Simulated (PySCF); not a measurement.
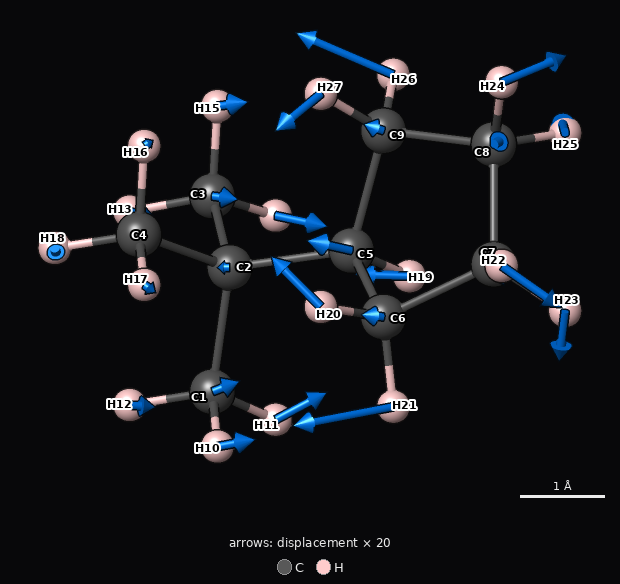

A relaxation of C$_{9}$H$_{18}$. The starting structure is drawn; blue arrows show the displacements, magnified 20 times. The two geometries are superimposed by the best rigid fit.

A ball-and-stick model, seen at a tilt.

The start comes from MMFF94s.

Level of theory: PBE0-D3(BJ)/def2-SVP geometry optimisation, gas phase in PySCF 2.14.0, density-fitted response routines. 

**Which element moves most?**

Hydrogen: up to 0.066 Å, against 0.031 Å for carbon.

**What did the optimiser do to the structure, and how much energy did it gain?**

After 4 geometry steps the energy has fallen by 5.15 kJ/mol. The largest force component goes from 0.87 to 0.012 eV/Å. The largest move after the best rigid fit is that of an H atom, 0.066 Å. Largest moves by element: H 0.066 Å, C 0.031 Å. Among the contacts that change: C–C 1.527 → 1.547 Å, C–C 1.557 → 1.545 Å, C–C 1.540 → 1.531 Å, C–H 1.095 → 1.103 Å. Bond angles that change, for instance: C–C–H 111.6° → 109.3°.

The PBE0-D3(BJ)/def2-SVP geometry optimisation behind this (27 atoms in its input) took 4.4 min on one thread (processor not recorded).
